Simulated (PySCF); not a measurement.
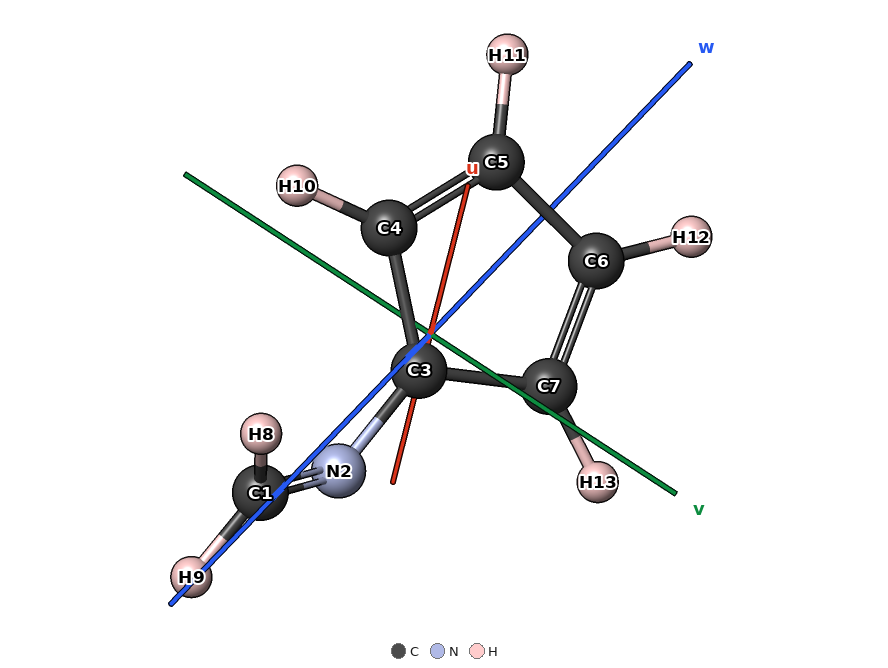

The lines u, v and w are the principal axes of the g tensor. The species is neutral and a spin doublet. The computed structure is the end point of a GFN2-xTB optimisation. No frequency run is at hand to confirm it as a minimum. Level of theory: UKS B3LYP, pcH-1 on C H N, non-relativistic, mean-field spin-orbit, GIAO (PySCF 2.14.0).

Along which axis does g lie farthest from the free-electron value?

Along v: the shift is 703 ppm.

Give the principal values and shifts.

```
axis        g  shift (ppm)
   u  2.00231           −9
   v  2.00302          703
   w  2.00166         −664
```

Cost: the PySCF run behind this (13 atoms in its input) took 48 s (wall time) on one thread of Arm Neoverse V2, with a peak memory of 0.92 GiB. The host was shared with other jobs.
